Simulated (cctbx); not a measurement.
# What bonding does to the structure factors of PdTe

PdTe, hexagonal, space group P6₃/mmc (No. 194), with a = 3.711 Å and c = 7.333 Å. Static structure factors of the conventional cell, from a density by PBE in GPAW (a 450 eV cutoff and 7 × 7 × 3 k-points), are set against those of free spherical atoms at the same places. The geometry is the one relaxed with PBE. The right panel gives the relative changes of the structure factors for X-rays and for electrons, without the weakest reflections.

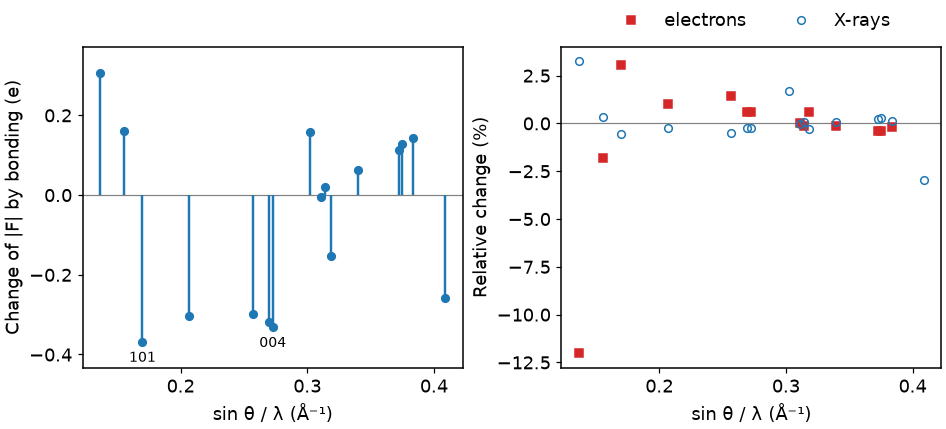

Among the reflections shown the largest change is on 101: |F| goes from 67.64 to 67.27 e, a change of −0.5 %. Electrons feel the nuclei and the electrons together, and at low angles the two nearly cancel, so the same change of density weighs more: for electrons the structure factor of 002 changes by −12.0 %, for X-rays by 3.2 %.

Values given without a source come from calculations.

Wall times in the study that this comes from, which may hold more runs than are used here (TePd), on shared hosts:

| program | run | level | atoms | k-mesh | cutoff | hardware | wall time |
| --- | --- | --- | --- | --- | --- | --- | --- |
| GPAW | SCF and density | PBE | 4 | 7×7×3 | 450 eV | 4 MPI ranks of Arm Neoverse V1 | 9.7 s |
| cctbx | structure factors | – | – | – | – | 1 thread of Arm Neoverse V1 | 0.33 s |

Each time is that of one step. Some steps read the files of earlier runs, which need not all be listed here.
